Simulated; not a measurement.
# A two-dimensional sheet of W₂N of the M2X type: thickness against lattice constant, part 2 of 3

A grid of calculations on a two-dimensional sheet of W₂N of the M2X type (3 atoms in the cell), to see where the energy is lowest and how it rises around there.

DFT PBE+D3(BJ), scalar-relativistic, plane waves, PAW. Earlier steps stand in the parts before.

## 4. Relaxing again on a mesh for the new cell

Input file input.yaml:

```yaml
crystal:
  lattice:
    - [2.7632908657, 0.0, 0.0]
    - [-1.3816454328, 2.3930800877, 0.0]
    - [0.0, 0.0, 30.0]
  atoms:
    - { symbol: W, position: [0.3333333333, 0.6666666667, 0.5487209098] }
    - { symbol: W, position: [0.6666666667, 0.3333333333, 0.4512790902] }
    - { symbol: "N", position: [0.0, 0.0, 0.5] }
  periodic: [true, true, false]
basis:
  ecutwfc: 420
kpoints:
  mp_grid: { grid: [18, 18, 1] }
hamiltonian:
  xc: pbe
  pseudopotentials: { kind: paw, paw: { folder: soft_1 } }
  dispersion: d3bj
scf:
  occupations: { method: gaussian, width: 0.1 }
output:
  forces: true
  stress: true
  eigenvalues: true
relax:
  adjacent_minimum: "off"
  f_tol: 0.005
  max_steps: 80
  cell: { stress_2d_tol: 0.02 }
```

Launch:

```console
> dft run input.yaml --threads 1 --pin off --max-ram 3072MiB --backend cpu --events-out ev --progress --plain --runs-dir out
```

The program printed:

```text
Warning: RAYON_NUM_THREADS=1 ignored (pool sized by the plan → 1); use --threads N
Engine: dft, aarch64-unknown-linux-gnu
Pseudopotentials: kind: paw
Pseudopotential: W, paw, valence charge 14, recommended cutoff 420 eV (normal), <dir>
Pseudopotential: N, paw, valence charge 5, recommended cutoff 420 eV (normal), <dir>
Functional definition: PBE
  parameter kappa = 0.804
  parameter beta = 0.06672455060314922
  exchange = pbe_x(kappa = kappa, mu = beta*pi^2/3)
  correlation = pbe_c(beta = beta)
Crystal: 3 atoms, lattice volume = 198.383 Å³
Basis set: ecut = 420 eV, 3875 PW (Γ), exchange–correlation on 40×40×432 points (8 copies of the dense FFT grid, shifted against one another)
Bands: 21, of which v1, the nominal top of the filled ones, is band 17 counted from 1 (16 counted from 0)
Symmetry: 12 space group operations
Space group: P-3m1 (ITA 164), of the structure as read, at distance tolerance 5.8e-5 Å
k-points: 37 of 324
Non-local potential: W, projectors of the file, l = 0: 3, l = 1: 2, l = 2: 2, l = 3: 1
Non-local potential: N, projectors of the file, l = 0: 2, l = 1: 2, l = 2: 1
PAW form: soft (Blöchl's): semilocal exchange-correlation on the pseudo side does not see the compensation charge
PAW one-centre angular grid: W, 590 points (default); XC on 64 Gauss nodes
PAW one-centre angular grid: N, 110 points (default); XC on 64 Gauss nodes
Initial density: superposition of atomic densities (neutral atoms: chi_scale 0, normalization atom)
Initial wavefunctions: pseudopotential atomic-orbital guess
Functional: x = pbe(κ = 0.804, μ = 0.2195149727645171), c = pbe(β = 0.06672455060314922)
SCF iter   1: F=—  HF=-21155.790116 eV  |F-HF|=—  |Δ(HF+E_count)|=         —  Δρ=5.45e-2  dr2=7.89e0  ethr=3.10e-3  ⟨swp⟩=12.9  Hψ=6752  notcnv=0
preconditioner: auto → LDOS  [metal: Δε(μ)=0.080 eV  Ē_g=8.300 eV  σ=0.100 eV  W_gap=0.42  n_scr=18 (ndim 8)  ℏωp=10.9 eV  f_vac=0.740  D(μ)=2.10/eV (n_scr^D=12)  β→1.0]
SCF iter   2: F=—  HF=-21154.167569 eV  |F-HF|=—  |Δ(HF+E_count)|=    1.62e0  Δρ=2.47e-2  dr2=9.21e-1  ethr=3.10e-3  ⟨swp⟩=4.3  Hψ=2605  notcnv=0  defer=18
SCF iter   3: F=—  HF=-21153.934564 eV  |F-HF|=—  |Δ(HF+E_count)|=   2.33e-1  Δρ=3.62e-3  dr2=2.74e-2  ethr=2.79e-3  ⟨swp⟩=3.4  Hψ=2038  notcnv=0  defer=11
SCF iter   4: F=—  HF=-21153.939396 eV  |F-HF|=—  |Δ(HF+E_count)|=   4.83e-3  Δρ=1.44e-3  dr2=7.46e-3  ethr=8.30e-5  ⟨swp⟩=3.3  Hψ=1840  notcnv=0  defer=11
SCF iter   5: F=—  HF=-21153.938069 eV  |F-HF|=—  |Δ(HF+E_count)|=   1.33e-3  Δρ=4.35e-4  dr2=3.33e-4  ethr=2.26e-5  ⟨swp⟩=3.5  Hψ=1722  notcnv=0  defer=11
SCF iter   6: F=—  HF=-21153.938225 eV  |F-HF|=—  |Δ(HF+E_count)|=   1.56e-4  Δρ=1.24e-4  dr2=4.65e-5  ethr=1.01e-6  ⟨swp⟩=3.9  Hψ=1893  notcnv=0  defer=11
SCF iter   7: F=—  HF=-21153.938349 eV  |F-HF|=—  |Δ(HF+E_count)|=   1.24e-4  Δρ=3.40e-5  dr2=3.90e-6  ethr=1.41e-7  ⟨swp⟩=4.1  Hψ=1719  notcnv=0  defer=11
SCF iter   8: F=—  HF=-21153.938350 eV  |F-HF|=—  |Δ(HF+E_count)|=   1.18e-6  Δρ=9.79e-6  dr2=3.34e-7  ethr=1.18e-8  ⟨swp⟩=3.7  Hψ=1801  notcnv=0  defer=11
SCF iter   9: F=-21153.938350 eV  HF=-21153.938350 eV  |F-HF|=1.00e-8  |Δ(HF+E_count)|=   6.30e-8  Δρ=2.43e-6  dr2=2.36e-8  ethr=3.03e-10  ⟨swp⟩=15.9  Hψ=5544  notcnv=0
SCF 1 converged in 9 iterations: F = -21153.938350 eV  dr2 = 2.36e-8
relax step   1: F+E_penalty+E_count = -21153.93835017 eV  Δ(F+E_penalty+E_count) = +0.000e0 eV  max|allowed force component| = 1.356e-2 eV/Å  Δτ_max = 0.0000 Å  P = +0.052 N/m  Ω = 198.383 Å³  fix = [c, alpha, beta]  reactions: c +0.000 N/m  (9 SCF iters, dr2 threshold 1.00e-7 eV, accepted)
Crystal: 3 atoms, lattice volume = 198.562 Å³
Basis set: ecut = 420 eV, 3881 PW (Γ), exchange–correlation on 40×40×432 points (8 copies of the dense FFT grid, shifted against one another)
Initial density: handed on by an earlier stage of this run
Initial wavefunctions: those handed on with the density
iter 1 solved again at ethr=3.05e-8 eV; its pass at ethr=3.10e-3 eV (dr2=1.01e-5 eV) is discarded
SCF iter   1: F=—  HF=-21153.938322 eV  |F-HF|=—  |Δ(HF+E_count)|=         —  Δρ=9.28e-5  dr2=8.24e-6  ethr=3.05e-8  ⟨swp⟩=5.7  Hψ=7429  notcnv=0
preconditioner: auto → LDOS  [metal: Δε(μ)=0.086 eV  Ē_g=7.417 eV  σ=0.100 eV  W_gap=0.44  n_scr=18 (ndim 8)  ℏωp=10.9 eV  f_vac=0.745  D(μ)=1.87/eV (n_scr^D=12)  β→1.0]
SCF iter   2: F=—  HF=-21153.938325 eV  |F-HF|=—  |Δ(HF+E_count)|=   2.76e-6  Δρ=2.87e-5  dr2=3.38e-6  ethr=2.50e-8  ⟨swp⟩=2.9  Hψ=1557  notcnv=0
SCF iter   3: F=—  HF=-21153.938325 eV  |F-HF|=—  |Δ(HF+E_count)|=   6.27e-8  Δρ=1.14e-5  dr2=4.23e-7  ethr=1.02e-8  ⟨swp⟩=3.4  Hψ=1659  notcnv=0
SCF iter   4: F=—  HF=-21153.938325 eV  |F-HF|=—  |Δ(HF+E_count)|=   1.03e-7  Δρ=2.99e-6  dr2=2.39e-8  ethr=1.28e-9  ⟨swp⟩=3.9  Hψ=1789  notcnv=0
SCF iter   5: F=-21153.938325 eV  HF=-21153.938325 eV  |F-HF|=6.92e-9  |Δ(HF+E_count)|=   1.80e-8  Δρ=8.52e-7  dr2=1.69e-9  ethr=3.48e-11  ⟨swp⟩=12.4  Hψ=4981  notcnv=0
SCF 2 converged in 5 iterations: F = -21153.938325 eV  dr2 = 1.69e-9
relax step   2: F+E_penalty+E_count = -21153.93832487 eV  Δ(F+E_penalty+E_count) = +2.529e-5 eV  max|allowed force component| = 3.706e-3 eV/Å  Δτ_max = 0.0014 Å  P = -0.074 N/m  Ω = 198.562 Å³  energy of the carried Pulay correction = -4.626e-5 eV  fix = [c, alpha, beta]  reactions: c -0.000 N/m  (5 SCF iters, dr2 threshold 1.15e-8 eV, accepted)
Crystal: 3 atoms, lattice volume = 198.488 Å³
iter 1 solved again at ethr=1.24e-8 eV; its pass at ethr=3.10e-3 eV (dr2=4.09e-6 eV) is discarded
SCF iter   1: F=—  HF=-21153.938344 eV  |F-HF|=—  |Δ(HF+E_count)|=         —  Δρ=3.37e-5  dr2=3.47e-6  ethr=1.24e-8  ⟨swp⟩=4.9  Hψ=7065  notcnv=0
preconditioner: auto → LDOS  [metal: Δε(μ)=0.086 eV  Ē_g=7.420 eV  σ=0.100 eV  W_gap=0.44  n_scr=18 (ndim 8)  ℏωp=10.9 eV  f_vac=0.745  D(μ)=1.87/eV (n_scr^D=12)  β→1.0]
SCF iter   2: F=—  HF=-21153.938347 eV  |F-HF|=—  |Δ(HF+E_count)|=   3.07e-6  Δρ=1.43e-5  dr2=3.21e-7  ethr=1.05e-8  ⟨swp⟩=3.0  Hψ=1284  notcnv=0
SCF iter   3: F=—  HF=-21153.938347 eV  |F-HF|=—  |Δ(HF+E_count)|=   2.63e-7  Δρ=1.61e-6  dr2=1.56e-8  ethr=9.72e-10  ⟨swp⟩=3.5  Hψ=1486  notcnv=0
SCF iter   4: F=-21153.938347 eV  HF=-21153.938347 eV  |F-HF|=3.98e-9  |Δ(HF+E_count)|=   1.82e-8  Δρ=5.65e-7  dr2=1.35e-9  ethr=2.47e-11  ⟨swp⟩=9.7  Hψ=4617  notcnv=0
SCF 3 converged in 4 iterations: F = -21153.938347 eV  dr2 = 1.35e-9
relax step   3: F+E_penalty+E_count = -21153.93834738 eV  Δ(F+E_penalty+E_count) = -2.251e-5 eV  max|allowed force component| = 3.877e-3 eV/Å  Δτ_max = 0.0001 Å  P = +0.030 N/m  Ω = 198.488 Å³  energy of the carried Pulay correction = -2.709e-5 eV  fix = [c, alpha, beta]  reactions: c +0.000 N/m  (4 SCF iters, dr2 threshold 8.16e-9 eV, accepted)
Crystal: 3 atoms, lattice volume = 198.502 Å³
iter 1 solved again at ethr=2.10e-9 eV; its pass at ethr=3.10e-3 eV (dr2=6.93e-7 eV) is discarded
SCF iter   1: F=—  HF=-21153.938341 eV  |F-HF|=—  |Δ(HF+E_count)|=         —  Δρ=1.62e-5  dr2=5.83e-7  ethr=2.10e-9  ⟨swp⟩=4.1  Hψ=6545  notcnv=0
preconditioner: auto → LDOS  [metal: Δε(μ)=0.087 eV  Ē_g=7.418 eV  σ=0.100 eV  W_gap=0.44  n_scr=18 (ndim 8)  ℏωp=10.9 eV  f_vac=0.745  D(μ)=1.87/eV (n_scr^D=12)  β→1.0]
SCF iter   2: F=—  HF=-21153.938345 eV  |F-HF|=—  |Δ(HF+E_count)|=   3.76e-6  Δρ=5.26e-6  dr2=6.62e-8  ethr=1.77e-9  ⟨swp⟩=3.2  Hψ=1460  notcnv=0
SCF iter   3: F=—  HF=-21153.938345 eV  |F-HF|=—  |Δ(HF+E_count)|=   1.22e-7  Δρ=8.23e-7  dr2=3.58e-9  ethr=2.01e-10  ⟨swp⟩=3.6  Hψ=1584  notcnv=0
SCF iter   4: F=-21153.938345 eV  HF=-21153.938345 eV  |F-HF|=1.98e-9  |Δ(HF+E_count)|=   8.01e-9  Δρ=3.94e-7  dr2=2.55e-10  ethr=4.15e-12  ⟨swp⟩=9.5  Hψ=4679  notcnv=0
SCF 4 converged in 4 iterations: F = -21153.938345 eV  dr2 = 2.55e-10
relax step   4: F+E_penalty+E_count = -21153.93834498 eV  Δ(F+E_penalty+E_count) = +2.404e-6 eV  max|allowed force component| = 2.206e-6 eV/Å  Δτ_max = 0.0002 Å  P = -0.000 N/m  Ω = 198.502 Å³  energy of the carried Pulay correction = -3.063e-5 eV  fix = [c, alpha, beta]  reactions: c -0.000 N/m  (4 SCF iters, dr2 threshold 1.37e-9 eV, accepted)
Initial wavefunctions: pseudopotential atomic-orbital guess (no wavefunctions were taken with the density)
iter 1 solved again at ethr=3.91e-8 eV; its pass at ethr=3.10e-3 eV (dr2=1.29e-5 eV) is discarded
SCF iter   1: F=—  HF=-21153.938210 eV  |F-HF|=—  |Δ(HF+E_count)|=         —  Δρ=4.97e-6  dr2=1.36e-9  ethr=3.91e-8  ⟨swp⟩=8.5  Hψ=11405  notcnv=0
eigensolver tolerance schedule: the retry pair's looser diagonalisation over-reported the residual by 9515.59 of it (diagonalisation noise at 0.14 of the residual, at the tolerance the schedule requests for it); recorded, not acted on — ethr = c·dr2/N_el stays at c = 1.0e-1
SCF iter   2: F=—  HF=-21153.938371 eV  |F-HF|=—  |Δ(HF+E_count)|=   1.61e-4  Δρ=2.56e-7  dr2=1.52e-10  ethr=4.11e-12  ⟨swp⟩=7.2  Hψ=3452  notcnv=0
SCF iter   3: F=—  HF=-21153.938371 eV  |F-HF|=—  |Δ(HF+E_count)|=   1.33e-8  Δρ=6.56e-8  dr2=1.38e-11  ethr=1.00e-12  ⟨swp⟩=3.9  Hψ=1724  notcnv=0
SCF iter   4: F=—  HF=-21153.938371 eV  |F-HF|=—  |Δ(HF+E_count)|=   1.36e-8  Δρ=2.94e-8  dr2=4.84e-12  ethr=1.00e-12  ⟨swp⟩=17.2  Hψ=6551  notcnv=0
SCF iter   5: F=-21153.938371 eV  HF=-21153.938371 eV  |F-HF|=2.18e-11  |Δ(HF+E_count)|=  2.87e-10  Δρ=1.28e-8  dr2=6.47e-13  ethr=1.00e-12  ⟨swp⟩=9.0  Hψ=4351  notcnv=0
SCF 5 converged in 5 iterations: F = -21153.938371 eV  dr2 = 6.47e-13
relax step   5: F+E_penalty+E_count = -21153.93837093 eV  Δ(F+E_penalty+E_count) = -2.595e-5 eV  max|allowed force component| = 7.702e-6 eV/Å  Δτ_max = 0.0000 Å  P = +0.001 N/m  Ω = 198.502 Å³  fix = [c, alpha, beta]  reactions: c +0.000 N/m  stress off target by 6.06e-4 N/m on what of the cell is left free  SCF on the basis re-selected at this cell (its energy is not comparable with the rows above)  (5 SCF iters)
basis re-selected at this cell: Δ(F+E_penalty+E_count) = -2.595e-5 eV, ΔP = +0.001 N/m vs the last step (what re-selecting the basis moved, of the pressure what is left beyond the Pulay correction that the steps carried, after the strain that the cell walked since its last selection, with what the two solves' SCF thresholds leave and, on support functions, any second-order correction that the steps lacked; it is no measure of the basis error at this ecutwfc). This SCF's stress stands 6.06e-4 N/m from its target on what of the cell is left free (relax.cell.stress_2d_tol is 2.00e-2 N/m) and its largest allowed force component is 7.70e-6 eV/Å (relax.f_tol is 5.00e-3 eV/Å): within both
SCF converged after 5 iterations
Free energy (F): -21153.938371 eV
Harris-Foulkes:  -21153.938371 eV  (|F-HF|=2.18e-11)
Internal energy: -21153.929043 eV  (E = F + TS)
E sigma→0 (E₀):  -21153.933707 eV
Entropy (-TS):   -0.009327 eV (-3.109 meV/atom)
Fermi energy:    -5.314672 eV
--- Per-component energies (eV) ---
  E_band       = -1032.613840
  E_kinetic    = 971.059337
  E_local      = -88547.841146  (includes V_loc(G=0)·N_el)
  E_nonlocal   = -15.120213
  E_hartree    = 43719.289318
  E_xc         = -592.281336
  E_vxc        = -534.683777  (∫ρ·V_xc dr)
  E_paw        = -17283.507859  (= ΣΔE_a)
  E_vpaw       = -344.607919  (= ΣTr[D̂ρ^β])
  E_aug_tail   = 0.001126  (compensation charges beyond the density's cutoff)
  E_ewald      = 40595.444618
  E_disp       = -0.972887  (pairwise vdW)
  E_smearing   = -0.009327  (= −TS)
  E_closure    = 0.000000  (closes the sum)
  Σ components = -21153.938371   (vs F -21153.938371, Δ=0.00e0)
--- Forces (eV/Å), atoms counted from 1 ---
  atom   1  W      0.00000000     0.00000000     0.00000770
  atom   2  W     -0.00000000    -0.00000000    -0.00000770
  atom   3  N     -0.00000000     0.00000000     0.00000000
  max |Σ_I F_I| component: 9.25e-18 eV/Å
--- 2D stress c σ (N/m, compression-positive) ---
        0.000606      -0.000000       0.000000
       -0.000000       0.000606      -0.000000
        0.000000      -0.000000       0.000000
  P = ½ c Tr σ = 0.0006 N/m
--- Band table (eV; the first three rows and the last of 37) ---
  k-point 0: bands = ["-79.9039", "-79.8960", "-44.5313", "-44.3077", "-43.4336", "-43.4336", "-43.4272", "-43.4272", "-23.2182", "-14.6514", "-10.7822", "-9.8659", "-9.8659", "-6.7168", "-6.5980", "-6.5137", "-6.3188", "-6.3188", "-4.6255", "-4.6255", "-3.5376"]
  k-point 1: bands = ["-79.9007", "-79.8929", "-44.5238", "-44.3031", "-43.4729", "-43.4655", "-43.4431", "-43.4351", "-23.1749", "-14.5410", "-10.6875", "-10.0533", "-9.8654", "-7.0114", "-6.6247", "-6.5737", "-6.1961", "-6.0785", "-4.7727", "-4.6512", "-3.4666"]
  k-point 2: bands = ["-79.8913", "-79.8839", "-44.5022", "-44.2900", "-43.5847", "-43.5746", "-43.4696", "-43.4583", "-23.0509", "-14.2339", "-10.7417", "-10.2034", "-9.8770", "-7.5873", "-6.7585", "-6.4591", "-5.8833", "-5.8325", "-5.0025", "-4.6422", "-3.3376"]
  k-point 36: bands = ["-79.7801", "-79.7801", "-44.3239", "-44.2752", "-44.2752", "-44.2702", "-44.1634", "-44.1634", "-21.5419", "-13.1791", "-13.1791", "-12.4068", "-6.9854", "-6.9218", "-6.9218", "-6.6817", "-4.6822", "-4.6822", "-2.9258", "-2.9258", "-2.2974"]
--- Relaxed structure (4 steps of the walk, 4 accepted, 1 SCFs on fresh bases) ---
  F+E_penalty+E_count = -21153.93837093 eV   max|allowed force component| = 7.702e-6 eV/Å   (the final SCF, on the basis selected at the relaxed cell)
  cell:  # Å, volume = 198.5015 Å³
    - [2.7641143050686465, -2.8876125640646693e-11, -8.643737863458246e-84]
    - [-1.382057152509316, 2.393793207167856, 1.810552097048963e-83]
    - [-9.384178087069708e-83, 1.7279386648483836e-82, 30.0]
  atoms:
    - { symbol: W, position: [0.3333333333333333, 0.6666666666666666, 0.548674054543371] }
    - { symbol: W, position: [0.6666666666666667, 0.3333333333333333, 0.451325945456629] }
    - { symbol: N, position: [1.2913694365710212e-34, 3.835333359143513e-35, 0.5] }
```

Wall time 43 s (1 thread of Arm Neoverse V2, shared host); peak memory 0.47 GiB.

Step by step:

```csv
step,energy from step 1 (eV/cell),largest force component (eV/Å),pressure (GPa),volume (Å³)
1,0.0000,0.0136,n/a,198.38
2,0.0000,0.0037,n/a,198.56
3,0.0000,0.0039,n/a,198.49
4,0.0000,0.0000,n/a,198.50
5,0.0000,0.0000,n/a,198.50
```

Step 1 is the start. Step 5 repeats the geometry before it on a plane-wave basis chosen anew for that cell, so its energy need not be comparable with the rows above.

|  | before | after | change |
| --- | --- | --- | --- |
| a (Å) | 2.763 | 2.764 | 0.0 % |
| b (Å) | 2.763 | 2.764 | 0.0 % |
| shortest distance (Å) | 2.164 | 2.163 | 0.0 % |
| space group (0.01 Å) | P-3m1 | P-3m1 | same |

The run keeps the 12 symmetry operations of the start, so it could not have lowered the symmetry.

## 5. Plan of the scan

Atoms count from 1 in the order of the input.

The lattice constant and the thickness of a sheet are varied, nothing relaxed.

The axes are (1) lattice constant a of the sheet (both vectors scaled alike): 7 values from 2.598 to 2.930 Å; (2) thickness: height of W1 above W2, all heights scaled alike: 7 values from 2.693 to 3.148 Å.

Nothing else is relaxed. Points are written as (first, second).

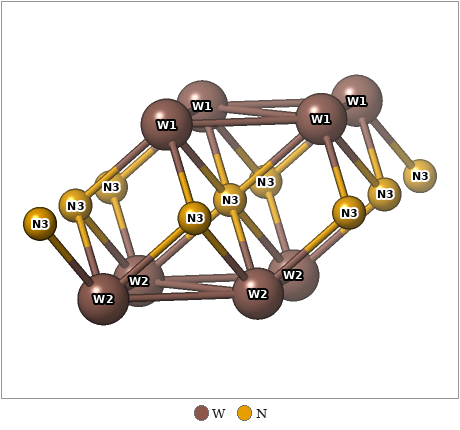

The geometry at (2.598 Å, 2.693 Å).

Below, 8 of the grid's runs; all are launched alike.

## 6. The run at (2.598 Å, 2.693 Å)

Along c the cell is not periodic, so the sheet has no images above or below.

Input file input.yaml:

```yaml
crystal:
  lattice:
    - [2.598, 0.0, 0.0]
    - [-1.299, 2.249933999, 0.0]
    - [0.0, 0.0, 30.0]
  atoms:
    - { symbol: W, position: [0.3333333333, 0.6666666667, 0.5448833333] }
    - { symbol: W, position: [0.6666666667, 0.3333333333, 0.4551166667] }
    - { symbol: "N", position: [0.0, 0.0, 0.5] }
  periodic: [true, true, false]
basis:
  ecutwfc: 420
kpoints:
  mp_grid: { grid: [18, 18, 1] }
hamiltonian:
  xc: pbe
  pseudopotentials: { kind: paw, paw: { folder: soft_1 } }
  dispersion: d3bj
scf:
  occupations: { method: gaussian, width: 0.1 }
output:
  forces: true
  stress: true
  eigenvalues: true
```

Launch:

```console
> dft run input.yaml --threads 1 --pin off --max-ram 3072MiB --backend cpu --events-out ev --progress --plain --runs-dir out
```

The program printed, cut to the lines that bear on the results:

```text
Warning: RAYON_NUM_THREADS=1 ignored (pool sized by the plan → 1); use --threads N
[...]
[... 4 set-up lines as earlier in the session ...]
[...]
Crystal: 3 atoms, lattice volume = 175.360 Å³
[...]
Fermi energy:    -5.317069 eV
[...]
--- Forces (eV/Å), atoms counted from 1 ---
  atom   1  W      0.00000000    -0.00000000     5.06712044
  atom   2  W     -0.00000000     0.00000000    -5.06712044
  atom   3  N      0.00000000    -0.00000000     0.00000000
[...]
--- 2D stress c σ (N/m, compression-positive) ---
       55.379822       0.000000       0.000000
        0.000000      55.379822       0.000000
        0.000000       0.000000       0.000000
  P = ½ c Tr σ = 55.3798 N/m
--- Band table (eV; the first three rows and the last of 37) ---
[... band rows left out ...]
[...]
```

Run time: 7.8 s. Hardware: 1 thread of Arm Neoverse V2, shared host; peak memory 0.43 GiB.

Read from this run: work function 5.32 eV.

## 7. Grid point (2.819 Å, 2.693 Å)

Changes to input.yaml since step 6:

```diff
@@ -2,4 +2,4 @@
   lattice:
-    - [2.598, 0.0, 0.0]
-    - [-1.299, 2.249933999, 0.0]
+    - [2.819, 0.0, 0.0]
+    - [-1.4095, 2.4413256133, 0.0]
     - [0.0, 0.0, 30.0]
```

Launch:

```console
> dft run input.yaml --threads 1 --pin off --max-ram 3072MiB --backend cpu --events-out ev --progress --plain --runs-dir out
```

The program printed, cut to the lines that bear on the results:

```text
Warning: RAYON_NUM_THREADS=1 ignored (pool sized by the plan → 1); use --threads N
[...]
[... 4 set-up lines as earlier in the session ...]
[...]
Crystal: 3 atoms, lattice volume = 206.463 Å³
[...]
Fermi energy:    -5.142145 eV
[...]
--- Forces (eV/Å), atoms counted from 1 ---
  atom   1  W      0.00000000     0.00000000     0.98348614
  atom   2  W      0.00000000    -0.00000000    -0.98348614
  atom   3  N      0.00000000     0.00000000     0.00000000
[...]
--- 2D stress c σ (N/m, compression-positive) ---
       -0.135543       0.000000       0.000000
        0.000000      -0.135543       0.000000
        0.000000       0.000000       0.000000
  P = ½ c Tr σ = -0.1355 N/m
--- Band table (eV; the first three rows and the last of 37) ---
[... band rows left out ...]
[...]
```

Run time: 9.1 s. Hardware: 1 thread of Arm Neoverse V2, shared host; peak memory 0.46 GiB.

This gives work function 5.14 eV.

## 8. Grid point (2.819 Å, 2.845 Å)

Changes to input.yaml since step 7:

```diff
@@ -6,4 +6,4 @@
   atoms:
-    - { symbol: W, position: [0.3333333333, 0.6666666667, 0.5448833333] }
-    - { symbol: W, position: [0.6666666667, 0.3333333333, 0.4551166667] }
+    - { symbol: W, position: [0.3333333333, 0.6666666667, 0.5474166667] }
+    - { symbol: W, position: [0.6666666667, 0.3333333333, 0.4525833333] }
     - { symbol: "N", position: [0.0, 0.0, 0.5] }
```

Launch:

```console
> dft run input.yaml --threads 1 --pin off --max-ram 3072MiB --backend cpu --events-out ev --progress --plain --runs-dir out
```

The program printed, cut to the lines that bear on the results:

```text
[...]
SCF converged after 9 iterations
Free energy (F): -21153.885021 eV
[...]
E sigma→0 (E₀):  -21153.880263 eV
Entropy (-TS):   -0.009516 eV (-3.172 meV/atom)
Fermi energy:    -5.243172 eV
[...]
--- Forces (eV/Å), atoms counted from 1 ---
  atom   1  W     -0.00000000     0.00000000    -0.09585290
  atom   2  W      0.00000000    -0.00000000     0.09585290
  atom   3  N      0.00000000     0.00000000     0.00000000
[...]
--- 2D stress c σ (N/m, compression-positive) ---
       -6.386555       0.000000       0.000000
        0.000000      -6.386555       0.000000
        0.000000       0.000000       0.000000
  P = ½ c Tr σ = -6.3866 N/m
--- Band table (eV; the first three rows and the last of 37) ---
[... band rows left out ...]
[...]
```

It took 9 s on 1 thread of Arm Neoverse V2, shared host; peak memory 0.46 GiB.

This gives work function 5.24 eV.

## 9. Grid point (2.819 Å, 2.996 Å)

Changes to input.yaml since step 8:

```diff
@@ -6,4 +6,4 @@
   atoms:
-    - { symbol: W, position: [0.3333333333, 0.6666666667, 0.5474166667] }
-    - { symbol: W, position: [0.6666666667, 0.3333333333, 0.4525833333] }
+    - { symbol: W, position: [0.3333333333, 0.6666666667, 0.5499333333] }
+    - { symbol: W, position: [0.6666666667, 0.3333333333, 0.4500666667] }
     - { symbol: "N", position: [0.0, 0.0, 0.5] }
```

Launch:

```console
> dft run input.yaml --threads 1 --pin off --max-ram 3072MiB --backend cpu --events-out ev --progress --plain --runs-dir out
```

The program printed, cut to the lines that bear on the results:

```text
[...]
SCF converged after 9 iterations
Free energy (F): -21153.800584 eV
[...]
E sigma→0 (E₀):  -21153.796078 eV
Entropy (-TS):   -0.009011 eV (-3.004 meV/atom)
Fermi energy:    -5.298362 eV
[...]
--- Forces (eV/Å), atoms counted from 1 ---
  atom   1  W     -0.00000000     0.00000000    -1.04406939
  atom   2  W     -0.00000000    -0.00000000     1.04406939
  atom   3  N     -0.00000000     0.00000000     0.00000000
[...]
--- 2D stress c σ (N/m, compression-positive) ---
      -11.178514       0.000000       0.000000
        0.000000     -11.178514       0.000000
        0.000000       0.000000       0.000000
  P = ½ c Tr σ = -11.1785 N/m
--- Band table (eV; the first three rows and the last of 37) ---
[... band rows left out ...]
[...]
```

Wall time 8.9 s (1 thread of Arm Neoverse V2, shared host); peak memory 0.46 GiB.

Read from this run: work function 5.30 eV.

[end of part 2 of 3]
